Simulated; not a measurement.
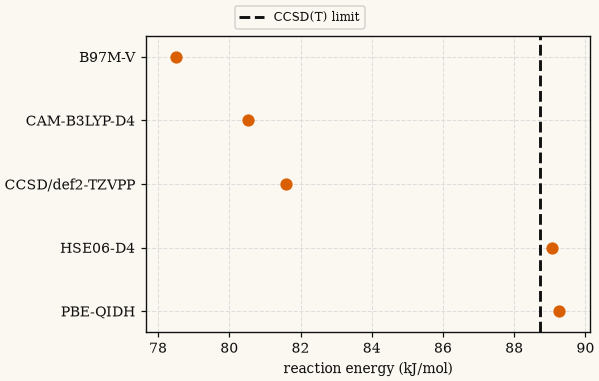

Electronic reaction energy of CH₃AlOS₂ ([SH][Al]1[O]C[S]1) + H₂ ([H][H]) → CH₃AlOS (C1[O][AlH][S]1) + H₂S (S) (SMILES in brackets) at several levels (functionals in def2-TZVPP unless a basis is named), isolated molecules at PBE0-D4 triple-zeta geometries, minima by their frequencies, no zero-point or thermal terms. The line is frozen-core CCSD(T) at the basis limit (MP2 extrapolated from triple and quadruple zeta, plus CCSD(T) less MP2 in a smaller set). PBE-QIDH holds a correlation term that converges slowly with the basis, so part of the distance to the limit is basis error. No dispersion term is added to PBE-QIDH. The distance of CCSD/def2-TZVPP to the limit includes basis error.

Which level comes closest to the line (CCSD(T) limit), and which misses most?

Answer. Closest HSE06-D4 (89.1 kJ/mol), against 88.7 kJ/mol; farthest B97M-V (78.5 kJ/mol).

What range do the values span, the line included?

Answer. From 78.5 kJ/mol (B97M-V) to 89.3 kJ/mol (PBE-QIDH).
